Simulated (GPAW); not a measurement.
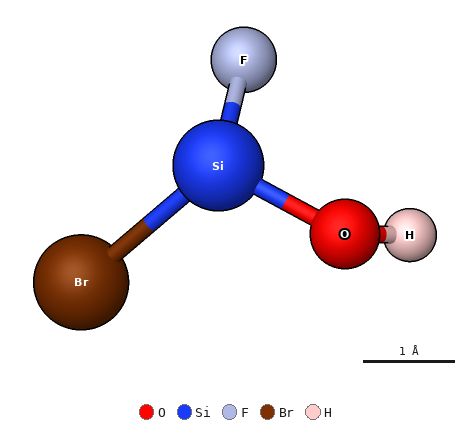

Figure 1. The structure as given in the input (ball-and-stick view, seen at a tilt).

Run report: SiHBrOF, property calculation

SiHBrOF, multiplicity 2, SMILES O[Si](F)Br, computed with PBE/real-space grid, UKS, scalar-relativistic datasets (GPAW 26.7.0).

The geometry comes from this level: GFN2-xTB.

### Input (gs.py)
```python
import numpy as np
from ase.io import read
from ase.units import Debye
from gpaw import GPAW

atoms = read("gs.xyz")
atoms.center(vacuum=4.5)
atoms.set_initial_magnetic_moments([0.25, 0.25, 0.25, 0.25, 0.0])

calculator = GPAW(mode="fd",
                  symmetry="off",
                  h=0.2,
                  occupations={"name": "fermi-dirac", "width": 0.02, "fixmagmom": True},
                  maxiter=100,
                  xc="PBE",
                  txt="-")
atoms.calc = calculator

energy = atoms.get_potential_energy()
print(f"Energy                  {energy:.5f} eV")
forces = atoms.get_forces()
print("Forces (eV/Ang)")
for symbol, f in zip(atoms.symbols, forces):
    print(f'{symbol:2} {f[0]:9.4f} {f[1]:9.4f} {f[2]:9.4f}')
dipole = atoms.get_dipole_moment() / Debye
print(f"Dipole                  {np.linalg.norm(dipole):.3f} D")
```

### File gs.xyz
```
5

O     -0.905630     0.636710     0.544060
Si     0.559930    -0.006190     0.456610
F      0.346960    -1.582910     0.181590
Br     1.688260     0.695760    -1.324120
H     -1.689530     0.256630     0.141860
```

Launch command:
```bash
python gs.py > gs.log
```

### Output
```
__  _  _
 | _ |_)|_||  |
 |__||  | ||/\| - 26.7.0

units:  Angstrom and eV
cores:  1
OpenMP: False

Versions:
  Python: 3.12.14
  ASE:    3.29.0
  Numpy:  2.5.5
  Scipy:  1.18.1
  Libxc:  7.0.0

        _gpaw.cpython-312-aarch64-linux-gnu.so

Input parameters:
  mode=FD(),
  h=0.2,
  maxiter=100,
  occupations=Occupations(name='fermi-dirac', width=0.02, fixmagmom=True),
  symmetry=Symmetry(point_group=False, time_reversal=False),
  xc=XC(name='PBE')

Diagonalizing LCAO Hamiltonian
Converting LCAO to fd mode
        .-----------------------------.
       /|                             |
      / |                             |
     /  |                             |
    /   |                             |
   /    |                             |
  /     |                             |
 *      |                             |
 |      |         O                   |
 |      |       H    Si               |
 |      |           F   Br            |
 |      |                             |
 |      |                             |
 |      .-----------------------------.
 |     /                             /
 |    /                             /
 |   /                             /
 |  /                             /
 | /                             /
 |/                             /
 *-----------------------------*

Atoms  # Å, Bohr magnetons
|   | symbol |        x |        y |        z |    initial magnetic moments |
|---|--------|----------|----------|----------|-----------------------------|
| 0 |      O | 5.283900 | 6.719620 | 6.368180 | ( 0.0000,  0.0000,  0.2500) |
| 1 |     Si | 6.749460 | 6.076720 | 6.280730 | ( 0.0000,  0.0000,  0.2500) |
| 2 |      F | 6.536490 | 4.500000 | 6.005710 | ( 0.0000,  0.0000,  0.2500) |
| 3 |     Br | 7.877790 | 6.778670 | 4.500000 | ( 0.0000,  0.0000,  0.2500) |
| 4 |      H | 4.500000 | 6.339540 | 5.965980 | ( 0.0000,  0.0000,  0.0000) |

Unit cell  # Å
| periodic |         x |         y |         z |   lengths |    angles |
|----------|-----------|-----------|-----------|-----------|-----------|
|       no | 12.377790 |  0.000000 |  0.000000 | 12.377790 | 90.000000 |
|       no |  0.000000 | 11.278670 |  0.000000 | 11.278670 | 90.000000 |
|       no |  0.000000 |  0.000000 | 10.868180 | 10.868180 | 90.000000 |

Number of symmetries: 1
Symmetry operations  # r_c * U_cc + t_c -> r_c
|   | kind |            matrix            |
|---|------|------------------------------|
| 0 |  E   |  1, 0, 0,  0, 1, 0,  0, 0, 1 |

BZ-sampling:
  Number of BZ points: 1
  Number of IBZ points: 1

  Monkhorst-Pack size: [1, 1, 1]
  Monkhorst-Pack shift: [0, 0, 0]

K-points  # in reciprocal-cell coordinates
|   |                                coordinates |     weight |
|---|--------------------------------------------|------------|
| 0 | (  0.00000000,   0.00000000,   0.00000000) | 1.00000000 |

Uniform wave function grid shape: (np.int64(59), np.int64(55), np.int64(55))
Spin-components: 2 (collinear spins)
Bands:           17
Projectors:      23
Spin-degeneracy: 1
Datatype:        float64

  Storage: CPU
  Wave functions: 48_545_200 bytes (48_545_200 per core)

Parallelization:
  kpt:    1
  domain: 1
  band:   1

Density:
  Valence electrons: 25.0
  Components: 2
  Grid points: [60 56 56]
  Charge: 0.0  # |e|

Potential:
  Grid points: [60 56 56]

species:
  O:
    name:    Oxygen
    Z:       8.0
    valence: 6
    core:    2
    charge:  0.0  # [|e|]
    file:    O.PBE.gz
    compensation charges:
      type: gauss
      rc: 0.21  # [Å]
      lmax: 2
    cutoffs:
      filter: 1.17  # [Å]
      core: 0.83  # [Å]
    projectors
    | kind |    occ | energy [eV] | rcut [Å] |
    |------|--------|-------------|----------|
    |   2s |  2.000 |     -23.961 |    0.688 |
    |   2p |  4.000 |      -9.029 |    0.598 |
    |    s |        |       3.251 |    0.688 |
    |    p |        |      18.182 |    0.598 |
    |    d |        |       0.000 |    0.619 |

    Using partial waves for O as LCAO basis

  Si:
    name:    Silicon
    Z:       14.0
    valence: 4
    core:    10
    charge:  0.0  # [|e|]
    file:    Si.PBE.gz
    compensation charges:
      type: gauss
      rc: 0.33  # [Å]
      lmax: 2
    cutoffs:
      filter: 1.86  # [Å]
      core: 2.06  # [Å]
    projectors
    | kind |    occ | energy [eV] | rcut [Å] |
    |------|--------|-------------|----------|
    |   3s |  2.000 |     -10.812 |    1.058 |
    |   3p |  2.000 |      -4.081 |    1.058 |
    |    s |        |      16.399 |    1.058 |
    |    p |        |      23.130 |    1.058 |
    |    d |        |       0.000 |    1.058 |

    Using partial waves for Si as LCAO basis

  F:
    name:    Fluorine
    Z:       9.0
    valence: 7
    core:    2
    charge:  0.0  # [|e|]
    file:    F.PBE.gz
    compensation charges:
      type: gauss
      rc: 0.20  # [Å]
      lmax: 2
    cutoffs:
      filter: 1.14  # [Å]
      core: 0.74  # [Å]
    projectors
    | kind |    occ | energy [eV] | rcut [Å] |
    |------|--------|-------------|----------|
    |   2s |  2.000 |     -29.898 |    0.635 |
    |   2p |  5.000 |     -11.110 |    0.635 |
    |    s |        |      -2.687 |    0.635 |
    |    p |        |      16.102 |    0.635 |
    |    d |        |       0.000 |    0.635 |

    Using partial waves for F as LCAO basis

  Br:
    name:    Bromine
    Z:       35.0
    valence: 7
    core:    28
    charge:  0.0  # [|e|]
    file:    Br.PBE.gz
    compensation charges:
      type: gauss
      rc: 0.35  # [Å]
      lmax: 2
    cutoffs:
      filter: 1.98  # [Å]
      core: 2.38  # [Å]
    projectors
    | kind |    occ | energy [eV] | rcut [Å] |
    |------|--------|-------------|----------|
    |   4s |  2.000 |     -20.121 |    1.111 |
    |   4p |  5.000 |      -7.861 |    1.111 |
    |    s |        |       7.091 |    1.111 |
    |    p |        |      19.351 |    1.111 |
    |    d |        |       0.000 |    1.111 |

    Using partial waves for Br as LCAO basis

  H:
    name:    Hydrogen
    Z:       1.0
    valence: 1
    core:    0
    charge:  0.0  # [|e|]
    file:    H.PBE.gz
    compensation charges:
      type: gauss
      rc: 0.15  # [Å]
      lmax: 2
    cutoffs:
      filter: 0.85  # [Å]
      core: 0.53  # [Å]
    projectors
    | kind |    occ | energy [eV] | rcut [Å] |
    |------|--------|-------------|----------|
    |   1s |  1.000 |      -6.494 |    0.476 |
    |    s |        |      20.717 |    0.476 |
    |    p |        |       0.000 |    0.476 |

    Using partial waves for H as LCAO basis

Reference energy: -83556.015228  # eV

eigensolver:
  PPCG
  Converge bands: occupied
  niter=2

density mixing:
  MSR1-Mixer
  Pratt-step length: 0.05
  Maximum mixing coefficient: 0.75
  Old densities: 10
  SVD Regularization: 0.005
  Good broyden scale: 1.0
  Trust region scale: 1.0
  Backstep threshold: 4.0
  History deletion threshold: 6.0
  Fourier metric: weight=20.0, sigma=0.015

occupation numbers:
  Fixed magnetic moment: 1.000
  Fermi-Dirac:
    width: 0.0200  # eV

FastPoissonSolver using
    Stencil: 6*3+1=19 point O(h^6) finite-difference Laplacian
    FFT axes: []
    FST axes: [np.int64(1), np.int64(2), np.int64(0)]

xc functional:
  name: PBE with 2 nearest neighbor stencil
interpolation: tri-quintic # 5. degree polynomial

Initialization done in: 1.538 s

convergence criteria:
- Maximum [total energy] change in last 3 cyles: 0.0005 eV / valence electron
- Maximum integral of absolute [dens]ity change: 0.0001 electrons / valence electron
- Maximum integral of absolute [eigenst]ate change: 4e-08 eV^2 / valence electron
maximum number of iterations: 100

SCF iterations
|iter     |     time |      energy | eigst |  dens |  magmom |
|---------|----------|-------------|-------|-------|---------|
|iter:   1| 00:00:02 |  -26.118262 | +0.89 |       |  +0.9972|
|iter:   2| 00:00:04 |  -25.569505 | -0.22 | -0.75 |  +0.9973|
|iter:   3| 00:00:06 |  -23.975230 | +0.22 | -0.79 |  +0.9987|
|iter:   4| 00:00:07 |  -24.067472 | -0.70 | -1.23 |  +0.9993|
|iter:   5| 00:00:09 |  -24.112933 | -1.36 | -1.48 |  +0.9999|
|iter:   6| 00:00:11 |  -24.114541 | -2.08 | -2.16 |  +1.0000|
|iter:   7| 00:00:13 |  -24.115087c| -2.94 | -2.57 |  +1.0000|
|iter:   8| 00:00:14 |  -24.115194c| -3.60 | -2.98 |  +1.0000|
|iter:   9| 00:00:16 |  -24.115205c| -4.41 | -3.46 |  +1.0000|
|iter:  10| 00:00:18 |  -24.115207c| -5.03 | -3.85 |  +1.0000|
|iter:  11| 00:00:19 |  -24.115207c| -5.73 | -4.16c|  +1.0000|
|iter:  12| 00:00:21 |  -24.115207c| -6.46 | -4.60c|  +1.0000|
|iter:  13| 00:00:23 |  -24.115207c| -7.25 | -5.10c|  +1.0000|
|iter:  14| 00:00:24 |  -24.115207c| -7.59c| -5.54c|  +1.0000|

Converged in 14 steps
SCF loop duration: 22.364 s (1.597 s/step)
Energy contributions relative to reference atoms: (reference = -83556.015228)

Energy contributions:
  Kinetic:          33.907460
  Coulomb:         -34.559563
  Zero:              1.065154
  External:          0.000000
  Xc:              -24.528259
  Entropy:          -0.000000
  Spinorbit:         0.000000
  ----------------------------
  Free energy:     -24.115207
  Extrapolated:    -24.115207

dipole moment: (-0.270338, 0.028934, 0.053093)  # |e|*Ang

Total magnetic moment: (0.000000, 0.000000, 1.000000)

Local magnetic moments
|        x |        y |        z |
|----------|----------|----------|
| 0.000000 | 0.000000 | 0.031115 |  # O    0
| 0.000000 | 0.000000 | 0.283451 |  # Si   1
| 0.000000 | 0.000000 | 0.041320 |  # F    2
| 0.000000 | 0.000000 | 0.111694 |  # Br   3
| 0.000000 | 0.000000 | 0.006502 |  # H    4

Fermi levels: -2.725, -6.074
Eigenvalues  # (at kpt = [0.000, 0.000, 0.000])
| band index |      eig [eV] | occ [0-1] |      eig [eV] | occ [0-1] |
|------------|---------------|-----------|---------------|-----------|
|          0 |       -29.967 |     1.000 |       -29.873 |     1.000 |
|        ... |               |           |               |           |
|          5 |       -11.152 |     1.000 |       -11.056 |     1.000 |
|          6 |       -11.020 |     1.000 |       -10.873 |     1.000 |
|          7 |       -10.144 |     1.000 |        -9.973 |     1.000 |
|          8 |        -9.253 |     1.000 |        -9.165 |     1.000 |
|          9 |        -9.107 |     1.000 |        -8.948 |     1.000 |
|         10 |        -7.754 |     1.000 |        -7.644 |     1.000 |
|         11 |        -7.579 |     1.000 |        -7.516 |     1.000 |
|         12 |        -5.950 |     1.000 |        -4.220 |     0.000 |
|         13 |        -0.967 |     0.000 |        -0.706 |     0.000 |
|         14 |        -0.633 |     0.000 |        -0.080 |     0.000 |
|         15 |        -0.309 |     0.000 |         0.088 |     0.000 |
|         16 |         0.552 |     0.000 |         0.743 |     0.000 |

Gap: 3.252 eV
Transition (v -> c):
  (s=1, k=0, n=12, [0.00, 0.00, 0.00]) -> (s=0, k=0, n=13, [0.00, 0.00, 0.00])
No difference between direct/indirect transitions
vacuum-level: 0.000  # V
Energy                  -24.11521 eV

Forces  # eV/Ang
|        x |        y |        z |
|----------|----------|----------|
| -0.78453 |  1.10894 |  0.48088 |  # O    0
|  0.84634 | -0.43382 | -0.11509 |  # Si   1
| -0.07901 | -0.46410 |  0.00668 |  # F    2
|  0.30555 |  0.26494 | -0.26916 |  # Br   3
| -0.40612 | -0.29789 | -0.23356 |  # H    4

Force computation time: 0.090  # s
Forces (eV/Ang)
O    -0.7845    1.1089    0.4809
Si    0.8463   -0.4338   -0.1151
F    -0.0790   -0.4641    0.0067
Br    0.3055    0.2649   -0.2692
H    -0.4061   -0.2979   -0.2336
Dipole                  1.331 D
```

### Key numbers

| quantity | value |
| --- | --- |
| outcome | converged |
| energy relative to the program's reference atoms | −24.1152 eV |
| largest force | 1.441 eV/Å |
| dipole moment | 1.33 D |
| hardware | 1 thread of Arm Neoverse V2, 24 GiB of memory available, shared host |
| wall time | 25 s |
| peak memory | 0.68 GiB |
